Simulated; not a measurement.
# TlAgI₂: infrared lines

TlAgI₂ (space group R3̄m, No. 166), a = 4.422 Å and c = 23.176 Å. Zone-centre modes computed with PBEsol by linear response, at the computed lattice constants. Each line is drawn with a width of 4 cm⁻¹, chosen for the plot; the lines are those of transverse modes, and the longitudinal ones of polar modes lie higher.

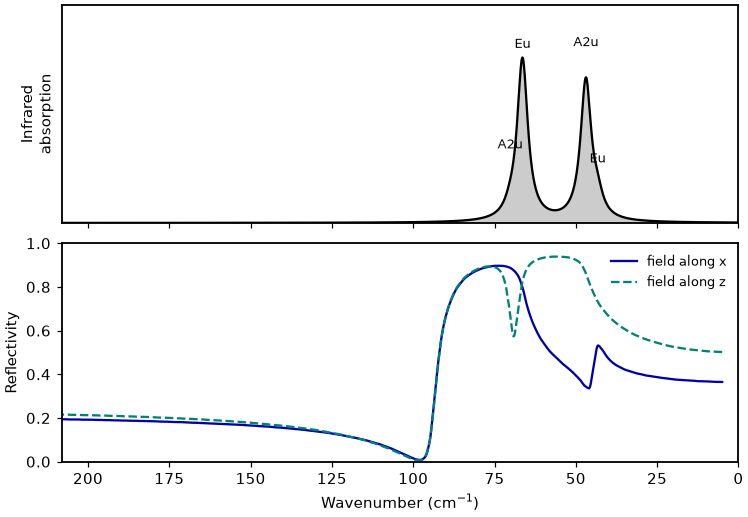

Of the 12 modes at the zone centre three are acoustic. The other 9 lie at six frequencies. The strongest infrared line is the Eu one at 66.4 cm⁻¹. With the field along x more than 80 % of the light is reflected from about 65 to 85 cm⁻¹: the reststrahlen band. The reflectivity treats each mode as an oscillator whose damping is assumed to be 2 % of its frequency.

| frequency (cm⁻¹) | modes | symmetry | infrared (strongest = 100) |
| --- | --- | --- | --- |
| 43.3 | 2 | Eu | 10 |
| 46.9 | 1 | A2u | 86 |
| 56.5 | 2 | Eg | 0 |
| 66.4 | 2 | Eu | 100 |
| 70.2 | 1 | A2u | 4.4 |
| 98.8 | 1 | A1g | 0 |

This is a hypothetical crystal: its structure was drawn up for calculations, not measured.

Measured cost: 6.7 min on 2 threads of AMD EPYC 9R45 (Zen 5), shared host (DFPT phonons, PBEsol, TlAgI2, 4 atoms, k-mesh 9×9×9, cutoff 420 eV).
